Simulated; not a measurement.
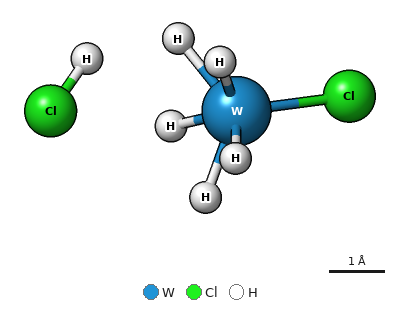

This is the input geometry for a relaxation of WH6Cl2. The picture is a ball-and-stick view, seen from a free direction.

The run was meant to prepare an end point of a later path (reaction) calculation, from a guessed geometry; whether the relaxed structure still is that end point isn't judged here.

Method: RKS PBE0-D4/def2-SVP.

Input
```yaml
crystal:
  periodic: [false, false, false]
  atoms:
    - { symbol: W, position_ang: [0.161227, 0.16927, -0.530995] }
    - { symbol: Cl, position_ang: [0.366749, 0.390173, 3.039052] }
    - { symbol: H, position_ang: [1.479232, -0.575078, 0.183473] }
    - { symbol: H, position_ang: [-0.598331, 1.480578, 0.180047] }
    - { symbol: H, position_ang: [-1.372855, -0.113191, 0.070371] }
    - { symbol: H, position_ang: [-0.106311, -1.36677, 0.072142] }
    - { symbol: Cl, position_ang: [0.241632, 0.24635, -2.76438] }
    - { symbol: H, position_ang: [1.223103, 1.243043, 0.267333] }
    - { symbol: H, position_ang: [1.047054, 1.069025, 2.112156] }
basis:
  gaussian: { orbitals: def2-SVP }
hamiltonian:
  xc: pbe0
  dispersion: d4
relax:
  f_tol: 0.03
  max_steps: 50
```

Command:
```bash
dft run input.yaml --threads 2 --pin off --max-ram 3072MiB --backend cpu --events-out ev --progress --plain --runs-dir out
```

### Predict the outcome.

Over 9 geometry steps the energy falls by 0.210 eV. The largest force component goes from 0.95 to 0.002 eV/Å. The forces were under the threshold at step 7 (counted from 0), but the run went on from there. The largest move after the best rigid fit is that of Cl2, 0.67 Å. Largest moves by element: Cl 0.67 Å, H 0.49 Å, W 0.05 Å. Some distances before and after: W1–Cl2 3.583 → 2.899 Å, W1–H9 2.929 → 3.344 Å, Cl2–H9 1.335 → 1.289 Å, W1–H8 1.708 → 1.679 Å. Bond angles that change, for instance: H3–W1–H5 119.6° → 122.6°, Cl7–W1–H8 115.0° → 112.9°, H5–W1–H8 120.6° → 122.6°.

History of the run:

| step | E − E(0), eV | largest force component, eV/Å |
| --- | --- | --- |
| 0 | 0.0000 | 0.9498 |
| 1 | -0.0563 | 0.6875 |
| 2 | -0.0853 | 0.8049 |
| 3 | -0.1330 | 0.3201 |
| 4 | -0.1692 | 0.4029 |
| 5 | -0.1912 | 0.5919 |
| 6 | -0.2065 | 0.0904 |
| 7 | -0.2093 | 0.0200 |
| 8 | -0.2093 | 0.0555 |
| 9 | -0.2095 | 0.0020 |

The structure at the end:

```xyz
9

W     0.1669    0.1754   -0.4819
Cl    0.1854    0.2014    2.4174
H     1.5554   -0.5154    0.1529
H    -0.5398    1.5583    0.1478
H    -1.3480   -0.0556    0.1966
H    -0.0501   -1.3401    0.1997
Cl    0.1191    0.1216   -2.7206
H     1.2684    1.2899    0.1218
H     1.0844    1.1079    2.5954
```

The end point in the same view:

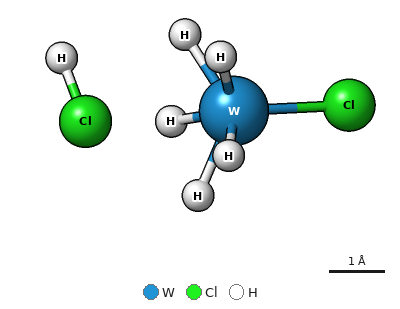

Timing: the PBE0-D4/def2-SVP relaxation behind this (9 atoms in its input) took 41 s (wall time) on 2 threads of Intel Xeon Platinum 8259CL (Skylake/Cascade Lake), with a peak memory of 0.23 GiB. The host was shared, and the program was a development build.
